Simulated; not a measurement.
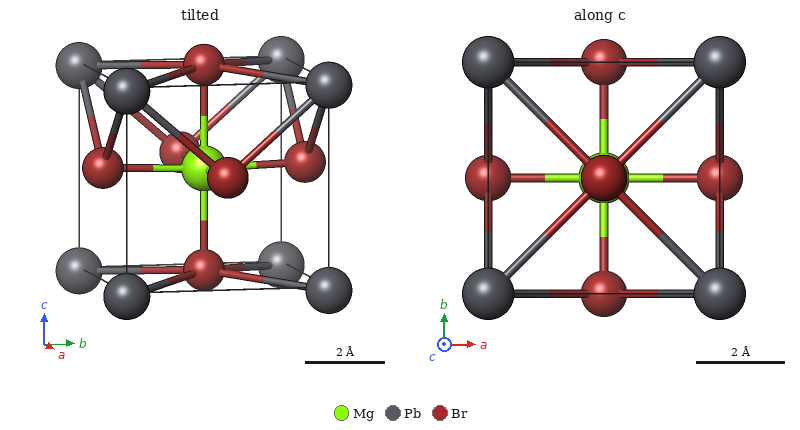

Crystal structure, ball-and-stick style, seen slightly off an axis and along the c axis. The wireframe shows the conventional unit cell. Cell: a = 5.30 Å, b = 5.30 Å, c = 5.28 Å, α = 90.00°, β = 90.00°, γ = 90.00°.

The model was built from a structure type filled with these elements by a generator (whether the compound takes this form wasn't checked). Earlier steps of the study may have refined or changed the cell and positions. It was run through an electronic-structure code as a DFT input.

Q: Notes on the structure:

A: The compound is MgPbBr₃. The symmetry is that of P4mm (No. 99), on a primitive tetragonal lattice. Atoms per cell: 5 (1 Mg, 1 Pb, 3 Br). Each Mg has six Br in an octahedral arrangement at about 2.6 to 2.7 Å. About every Pb there are eight Br at about 3.5 to 3.8 Å. Br takes two kinds of site: 1b with four Pb and two Mg in a distorted octahedral arrangement (about 3.8 Å to Pb, 2.6 to 2.7 Å to Mg); 2c with two Mg and two Pb (about 2.7 Å to Mg, 3.5 Å to Pb). The bonds build a three-dimensional framework.

The numbers come from DFT PBE, scalar-relativistic, plane waves, PAW, using E_cut = 420 eV, an 8×8×8 mesh of k-points, Gaussian smearing of 0.1 eV, no spin polarisation.

Q: What does the calculation say: metal or gapped?

A: A metal: bands cross the Fermi level.

Q: State the Bader charges by element.

A: Mg +1.68 e; Pb +0.78 e; Br -0.82 e.

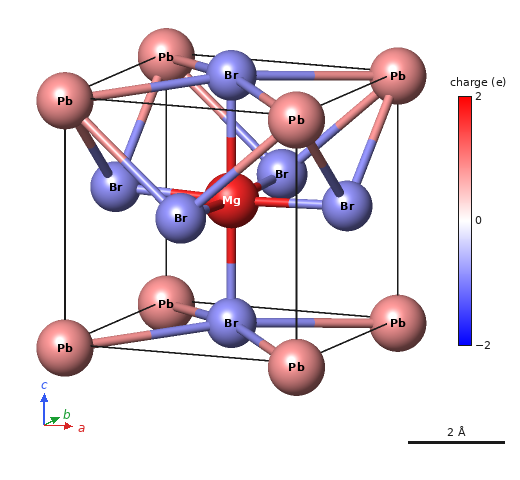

The atoms coloured by those charges. The run's cell of 5 atoms is drawn, so axes and origin can differ from the first picture.

Q: Is the structure relaxed at this level of theory?

A: Yes. All forces vanish to within 0.01 eV/Å. The pressure is 0.0 GPa, close to zero.

Cost: the PBE single point behind this (5 atoms in its input) took 2.5 min on one thread of Intel Xeon Platinum 8488C (Sapphire Rapids), with a peak memory of 0.74 GiB. Launch command: `dft run input.yaml --threads 1 --pin off --max-ram 2560MiB --backend cpu --events-out ev --progress --plain --runs-dir out`. The host was shared with other jobs. The program was a development build.
